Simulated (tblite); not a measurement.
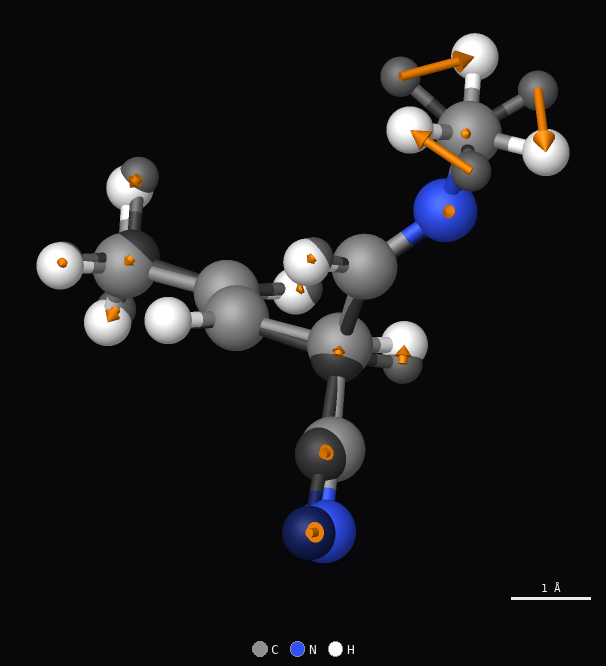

This is a relaxation of C7H10N2. The starting structure is drawn faded, the final one solid; orange arrows show the displacements, at their true length. The two geometries are superimposed by the best rigid fit.

The picture is a ball-and-stick view, seen from a free direction.

Computed with GFN2-xTB geometry optimisation, gas phase in tblite 0.8.0. 

**What happened in the run?**

Over 156 geometry steps the energy falls by 0.309 eV. The atom that moves furthest after the best rigid fit is an H atom (1.06 Å). By element the largest moves are H 1.06 Å, N 0.35 Å, C 0.22 Å. Near-neighbour distances that change, for instance: C–N 1.301 → 1.251 Å, C–N 1.466 → 1.427 Å, C–N 1.171 → 1.143 Å, C–C 1.342 → 1.322 Å. Bond angles that change, for instance: C–N–C 112.8° → 121.0°, N–C–H 111.1° → 108.0°, C–C–C 106.8° → 109.8°. Groups turn about C–N by about 60°.

Time and hardware: the GFN2-xTB geometry optimisation behind this (19 atoms in its input) took 1.1 s on one thread of Arm Neoverse V1, with a peak memory of 0.17 GiB. The host was shared with other jobs, which can slow a run.
